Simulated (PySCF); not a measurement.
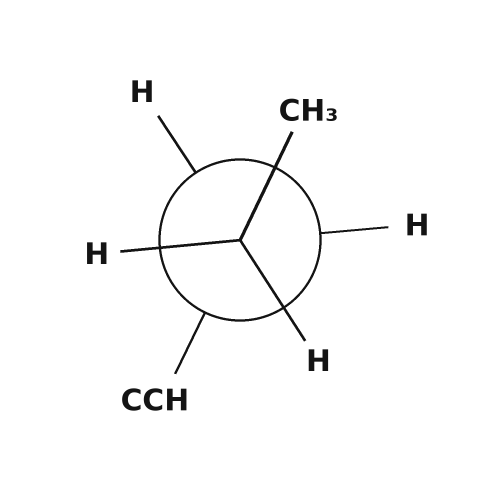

A Newman projection along the C–C bond, carbon in front; angles are drawn as computed, but eclipsed bonds slightly apart. Computed geometry: GFN2-xTB optimisation. No frequency run is at hand to confirm it as a minimum.

### Which molecule is it?

C5H8, C#CCCC

### What is the torsion angle from the front CH3 to the back CCH? The sign is positive where the front bond must turn clockwise to cover the back bond.

180°, antiperiplanar (anti). The conformation about this bond is staggered.

Timing: the PBE0/pcSseg-1 NMR shielding run behind this (13 atoms in its input) took 12 s of wall time on one thread (processor not recorded).
